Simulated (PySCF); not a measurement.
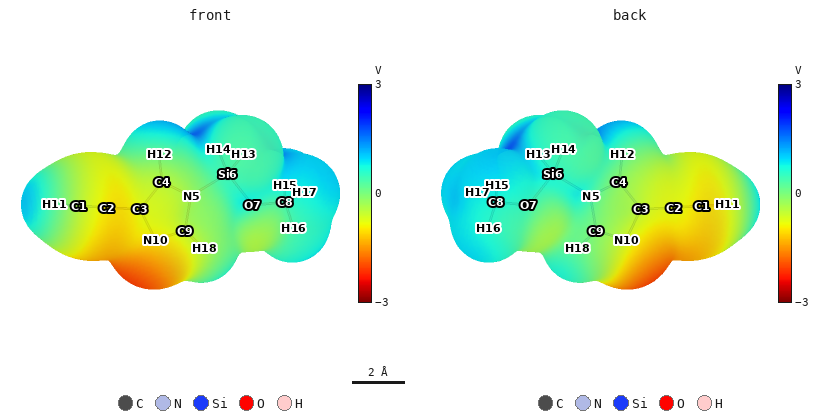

*C6H8N2OSi (SMILES C#Cc1cn([SiH2]OC)cn1). The molecular electrostatic potential painted on the density surface at 0.001 e/bohr³, seen from the front and from behind; the colour scale runs from red (negative) to blue (positive).*

Geometry: PBE0-D3(BJ)/def2-SVP.

All numbers below come from PySCF 2.14.0, PBE0/pcSseg-1, SCF density, gas phase, non-relativistic.

```csv
atom,x (Å),y (Å),z (Å)
C,4.9868,-0.1430,0.7790
C,3.8046,-0.0536,0.5230
C,2.4144,0.0305,0.2305
C,1.4353,-0.8770,0.5827
N,0.2518,-0.3796,0.0858
Si,-1.3590,-1.1037,0.2196
O,-2.3164,0.0088,-0.5305
C,-3.7008,-0.0687,-0.7426
C,0.5798,0.8046,-0.5378
N,1.8513,1.0752,-0.4699
H,6.0356,-0.2129,1.0004
H,1.5011,-1.8123,1.1339
H,-1.6991,-1.2832,1.6592
H,-1.3763,-2.4235,-0.4724
H,-3.9849,-0.9877,-1.2855
H,-4.0088,0.7946,-1.3497
H,-4.2619,-0.0374,0.2079
H,-0.1821,1.4141,-1.0221
```

### Where is the surface potential most negative and most positive?

The most negative region (about −2.0 V) lies over N10, the most positive (about +1.7 V) over Si6. N10 is a likely acceptor of a hydrogen bond.

### What dipole moment does the calculation give?

Its dipole moment is 5.72 D.

Time and hardware: the PBE0/pcSseg-1 NMR shielding run behind this (18 atoms in its input) needed 88 s of wall time on one thread of Intel Xeon at 2.7 GHz, with a peak memory of 0.96 GiB. The host was shared with other jobs.
